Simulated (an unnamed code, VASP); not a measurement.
**Al (Al(100), strained): VASP beside the unnamed code**

One calculation is typed for both programs; each brings its own data sets and cutoff. How far apart do they land?

Main program and level: unnamed code; plane waves, with VASP 6.6.1 beside it; band structure at PBE.

## (1) Set-up

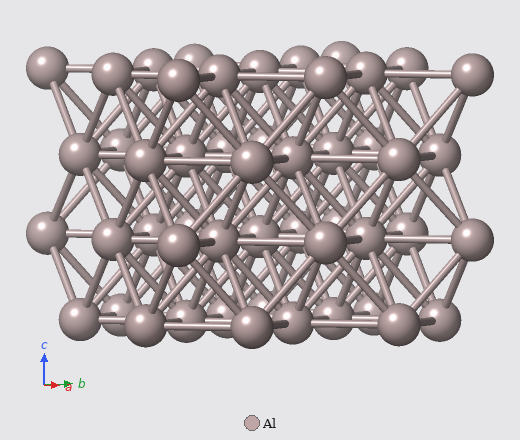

The cell as given, from the side, with the c axis up (aluminium light grey). 2×2×1 cells are drawn. Some periodic images of atoms are drawn too.

The cell holds 8 atoms: 8 Al. Cell: a = 3.988 Å, b = 3.988 Å, c = 24.150 Å, α = 90.0°, β = 90.0°, γ = 90.0°. Vacuum lies along c.

Structure file:

```
Al
1.0
     3.98808    0.00000    0.00000
     0.00000    3.98808    0.00000
     0.00000    0.00000   24.15034
Al
8
Direct
  0.00000 0.50000 0.37238
  0.50000 0.00000 0.37238
  0.00000 0.00000 0.45789
  0.50000 0.50000 0.45789
  0.00000 0.50000 0.54211
  0.50000 0.00000 0.54211
  0.00000 0.00000 0.62762
  0.50000 0.50000 0.62762
```

## (2) VASP: band structure, PBE

Levels along a path test the potential and the projectors away from the mesh points.

Lines of VASP's logs that name or quote its potential files are left out.

Contents of INCAR:

```
SYSTEM = Al
PREC = Normal
ENCUT = 300
EDIFF = 1E-06
NELM = 120
ISMEAR = -1
SIGMA = 0.1
LREAL = .FALSE.
ALGO = Fast
GGA = PE
NBANDS = 32
LORBIT = 11
LWAVE = .FALSE.
LCHARG = .TRUE.
IDIPOL = 3
LDIPOL = .TRUE.
DIPOL = 0.5 0.5 0.5
LVHAR = .TRUE.
LVACPOTAV = .TRUE.
LELF = .TRUE.
NEDOS = 1500
```

Contents of POSCAR:

```
Al
1.0
    3.9880822500      0.0000000000      0.0000000000
    0.0000000000      3.9880822500      0.0000000000
    0.0000000000      0.0000000000     24.1503384518
Al
8
Direct
    0.0000000000      0.5000000000      0.3723817236
    0.5000000000      0.0000000000      0.3723817236
    0.0000000000      0.0000000000      0.4578931470
    0.5000000000      0.5000000000      0.4578931470
    0.0000000000      0.5000000000      0.5421068530
    0.5000000000      0.0000000000      0.5421068530
    0.0000000000      0.0000000000      0.6276182764
    0.5000000000      0.5000000000      0.6276182764
```

Contents of KPOINTS:

```
Automatic mesh
0
Gamma
8 8 1
0 0 0
```

Contents of KPOINTS_OPT:

```
Line mode
14
Line-mode
Reciprocal
  0.50000000   0.50000000   0.00000000 M
  0.00000000   0.00000000   0.00000000 GAMMA

  0.00000000   0.00000000   0.00000000 GAMMA
  0.00000000   0.50000000   0.00000000 X

  0.00000000   0.50000000   0.00000000 X
  0.50000000   0.50000000   0.00000000 M
```

Potentials, in the order of the species: Al (PBE family, release 64).

The run is started by

```sh
mpirun -np 4 vasp_std
```

Numbers of over 12 decimals in the logs are rounded to 6 here.

The log of the run:

```text
[banner, memory and clock lines left out]
running    4 mpi-ranks, on    1 nodes
 distrk:  each k-point on    4 cores,    1 groups
 distr:  one band on    1 cores,    4 groups

 POSCAR found type information on POSCAR Al
 POSCAR found :  1 types and       8 ions
 LDA part: xc-table for (Slater+PW92), standard interpolation
 POSCAR, INCAR and KPOINTS ok, starting setup
 FFT: planning ... GRIDC
 FFT: planning ... GRID_SOFT
 FFT: planning ... GRID
 WAVECAR not read
 entering main loop
       N       E                     dE             d eps       ncg     rms          rms(c)
DAV:   1     0.360318060270E+02    0.36032E+02   -0.52861E+03   960   0.345E+02
DAV:   2    -0.265504865648E+02   -0.62582E+02   -0.59513E+02  1288   0.817E+01
DAV:   3    -0.293108964899E+02   -0.27604E+01   -0.27039E+01  1216   0.159E+01
DAV:   4    -0.294320031641E+02   -0.12111E+00   -0.12106E+00  1496   0.388E+00
DAV:   5    -0.294344407989E+02   -0.24376E-02   -0.24375E-02  1416   0.482E-01    0.419E+00
RMM:   6    -0.283555129771E+02    0.10789E+01   -0.15059E-01  1071   0.744E-01    0.228E+00
RMM:   7    -0.282195251497E+02    0.13599E+00   -0.10922E-01  1127   0.694E-01    0.114E+00
RMM:   8    -0.281687726052E+02    0.50753E-01   -0.57915E-02  1206   0.576E-01    0.308E-01
RMM:   9    -0.281642811442E+02    0.44915E-02   -0.71842E-03  1216   0.274E-01    0.117E-01
RMM:  10    -0.281623027788E+02    0.19784E-02   -0.28825E-03  1255   0.166E-01    0.744E-02
RMM:  11    -0.281628452033E+02   -0.54242E-03   -0.13988E-03  1277   0.110E-01    0.304E-02
RMM:  12    -0.281641566165E+02   -0.13114E-02   -0.50716E-04  1274   0.672E-02    0.152E-02
RMM:  13    -0.281646030981E+02   -0.44648E-03   -0.13752E-04  1351   0.381E-02    0.274E-02
RMM:  14    -0.281648106327E+02   -0.20753E-03   -0.34812E-05  1278   0.189E-02    0.196E-02
RMM:  15    -0.281650002508E+02   -0.18962E-03   -0.19049E-05  1262   0.125E-02    0.118E-02
RMM:  16    -0.281650928193E+02   -0.92569E-04   -0.79462E-06  1251   0.807E-03    0.533E-03
RMM:  17    -0.281650887764E+02    0.40429E-05   -0.29509E-06  1112   0.495E-03    0.311E-03
RMM:  18    -0.281651123975E+02   -0.23621E-04   -0.14529E-06  1040   0.333E-03    0.973E-04
RMM:  19    -0.281651354069E+02   -0.23009E-04   -0.14346E-06  1046   0.272E-03    0.146E-03
RMM:  20    -0.281651443322E+02   -0.89254E-05   -0.49963E-07  1021   0.184E-03    0.499E-04
RMM:  21    -0.281651465768E+02   -0.22445E-05   -0.10652E-07   876   0.130E-03    0.243E-04
RMM:  22    -0.281651467842E+02   -0.20743E-06   -0.37404E-08   709   0.967E-04
|                                                                             |
|           W    W    AA    RRRRR   N    N  II  N    N   GGGG   !!!           |
|           W    W   A  A   R    R  NN   N  II  NN   N  G    G  !!!           |
|           W    W  A    A  R    R  N N  N  II  N N  N  G       !!!           |
|           W WW W  AAAAAA  RRRRR   N  N N  II  N  N N  G  GGG   !            |
|           WW  WW  A    A  R   R   N   NN  II  N   NN  G    G                |
|           W    W  A    A  R    R  N    N  II  N    N   GGGG   !!!           |
|                                                                             |
|     Did not find any points to average over, which means that no vacuum     |
|     field-free region was found. Please increase the size of  your cell     |
|     in the dimension of the dipole correction to obtain accurate            |
|     workfunction values.                                                    |
|                                                                             |

   1 F= -.28165147E+02 E0= -.28111298E+02  d E =-.107697E+00
 Start KPOINTS_OPT (optional k-point list driver)
k-point batch [1-15\42]
       N       E                     dE             ncg
DAV:   1    -0.527068001695E+03   -0.51016E+04      960
DAV:   2    -0.141325852024E+04   -0.88619E+03     1256
DAV:   3    -0.145302788156E+04   -0.39769E+02     1224
DAV:   4    -0.145434516393E+04   -0.13173E+01     1392
DAV:   5    -0.145438319258E+04   -0.38029E-01     1352
DAV:   6    -0.145438536510E+04   -0.21725E-02     1504
DAV:   7    -0.145438542021E+04   -0.55116E-04     1328
DAV:   8    -0.145438542312E+04   -0.29034E-05     1008
DAV:   9    -0.145438542327E+04   -0.15541E-06      800
[...]
k-point batch [31-42\42]
       N       E                     dE             ncg
DAV:   1     0.785750638323E+03   -0.71428E+04      768
DAV:   2     0.116024176154E+03   -0.66973E+03     1032
DAV:   3     0.891010275979E+02   -0.26923E+02     1024
DAV:   4     0.880190676862E+02   -0.10820E+01     1144
DAV:   5     0.879955878323E+02   -0.23480E-01     1088
DAV:   6     0.879939798963E+02   -0.16079E-02     1224
DAV:   7     0.879939461573E+02   -0.33739E-04     1072
DAV:   8     0.879939442611E+02   -0.18962E-05      824
DAV:   9     0.879939441530E+02   -0.10808E-06      608
```

Hardware: 4 MPI ranks of Intel Xeon 6975P-C (Granite Rapids), shared host.

OUTCAR, selected parts (step 2):

```text
ion  position               nearest neighbor table
   1  0.000  0.500  0.372-   2 2.82   2 2.82   2 2.82   2 2.82   3 2.87   4 2.87   4 2.87   3 2.87

  LATTYP: Found a simple tetragonal cell.
 ALAT       =     3.9880822500
 C/A-ratio  =     6.0556269750

 Subroutine GETGRP returns: Found 16 space group operations
 (whereof  8 operations were pure point group operations)

The static configuration has the point symmetry C_4v.
 The point group associated with its full space group is D_4h.

 Found     15 irreducible k-points:

   k-points           NKPTS =     15   k-points in BZ     NKDIM =     15   number of bands    NBANDS=     32

   dimension x,y,z NGX =    18 NGY =   18 NGZ =  108
   dimension x,y,z NGXF=    36 NGYF=   36 NGZF=  216

   ENCUT  =  300.0 eV  22.05 Ry    4.70 a.u.   5.63  5.63 34.11*2*pi/ulx,y,z

   NELECT =      24.0000    total number of electrons

 k-points in reciprocal lattice and weights: Automatic mesh
   0.00000000  0.00000000  0.00000000       0.016
   0.12500000  0.00000000  0.00000000       0.062
   0.25000000  0.00000000  0.00000000       0.062
   0.37500000  0.00000000  0.00000000       0.062
   0.50000000  0.00000000  0.00000000       0.031
   0.12500000  0.12500000  0.00000000       0.062
   0.25000000  0.12500000  0.00000000       0.125
   0.37500000  0.12500000  0.00000000       0.125
   0.50000000  0.12500000  0.00000000       0.062
[...]
0.50000000  0.37500000  0.00000000       0.062
   0.50000000  0.50000000  0.00000000       0.016

 dipolmoment           0.000000      0.000000      0.000000 electrons x Angstroem

 average (electrostatic) potential at core
       1 -80.5969       2 -80.5969       3 -80.5592       4 -80.5592       5 -80.5592
       6 -80.5592       7 -80.5969       8 -80.5969

 E-fermi :  -0.0283

 k-point     1 :       0.0000    0.0000    0.0000
  band No.  band energies     occupation
    ...
      7      -2.1622      2.00000
      8      -1.0775      1.99994
      9      -1.0775      1.99994
     10      -0.9208      1.99973
     11      -0.9208      1.99973
     12       0.5001      0.01010
     13       0.5001      0.01010
     14       0.8397      0.00034
     15       0.8397      0.00034
     16       1.2473      0.00001
    ...

 k-point     2 :       0.1250    0.0000    0.0000
  band No.  band energies     occupation
    ...
      7      -2.2146      2.00000
      8      -2.0270      2.00000
      9      -0.9446      1.99979
     10      -0.7539      1.99859
     11      -0.5407      1.98817
     12       0.5327      0.00729
     13       0.9302      0.00014
     14       0.9723      0.00009
     15       1.3803      0.00000
     16       1.9982      0.00000
    ...

 k-point     3 :       0.2500    0.0000    0.0000
  band No.  band energies     occupation
    ...
      7      -2.2535      2.00000
      8      -1.8161      2.00000
      9      -1.6219      2.00000
     10      -0.5457      1.98874
     11      -0.3662      1.93410
     12       0.5156      0.00865
     13       1.0196      0.00006
     14       1.3701      0.00000
     15       1.7637      0.00000
     16       2.4510      0.00000
    ...

  Total       -1.6089721     -1.6089721      0.1331203      0.0000000      0.0000000      0.0000000
  in kB       -6.7113157     -6.7113157      0.5552691      0.0000000      0.0000000      0.0000000
  external PRESSURE =      -4.2891208 kB  Pullay stress =       0.0000000 kB

  energy-cutoff  :      300.00
  volume of cell :      384.11
      direct lattice vectors                 reciprocal lattice vectors
     3.988082250  0.000000000  0.000000000     0.250747085  0.000000000  0.000000000
     0.000000000  3.988082250  0.000000000     0.000000000  0.250747085  0.000000000
     0.000000000  0.000000000 24.150338452     0.000000000  0.000000000  0.041407287

 POSITION                                       TOTAL-FORCE (eV/Angst)
 -----------------------------------------------------------------------------------
      0.00000      1.99404      8.99314         0.000000     -0.000000     -0.016330
      1.99404      0.00000      8.99314        -0.000000     -0.000000     -0.016330
      0.00000      0.00000     11.05827         0.000000      0.000000     -0.010612
      1.99404      1.99404     11.05827        -0.000000      0.000000     -0.010612
      0.00000      1.99404     13.09206         0.000000      0.000000      0.010612
      1.99404      0.00000     13.09206        -0.000000     -0.000000      0.010612
      0.00000      0.00000     15.15719         0.000000      0.000000      0.016330
      1.99404      1.99404     15.15719         0.000000      0.000000      0.016330
 -----------------------------------------------------------------------------------
    total drift:                               -0.000000     -0.000000      0.000000

  FREE ENERGIE OF THE ION-ELECTRON SYSTEM (eV)
  ---------------------------------------------------
  free  energy   TOTEN  =       -28.1651467842 eV

  energy  without entropy=      -28.0574496294  energy(sigma->0) =      -28.11129821

 vacuum level on the upper side and lower side of the slab         4.240         4.240

 total charge
# of ion       s       p       d       tot
------------------------------------------
    1        0.468   0.303   0.000   0.771
    2        0.468   0.303   0.000   0.771
    3        0.429   0.349   0.000   0.778
    4        0.429   0.349   0.000   0.778
    5        0.429   0.349   0.000   0.778
    6        0.429   0.349   0.000   0.778
    7        0.468   0.303   0.000   0.771
    8        0.468   0.303   0.000   0.771
--------------------------------------------------
tot          3.588   2.607   0.000   6.195

[... 3 further parts left out ...]
```

[end of part 1 of 2]

[Lines on the potential files, build, host, timing and source positions are cut from VASP's logs without a mark.]

[Logs are printed without paths, hosts, clocks, repeated set-up lines and the standing remarks that a program may print on its own settings, such as how far it seeks lower states.]

[Hosts, paths, dates, database ids (printed as entryN), source tags and the programs' standing remarks are cut or masked in the printed files.]
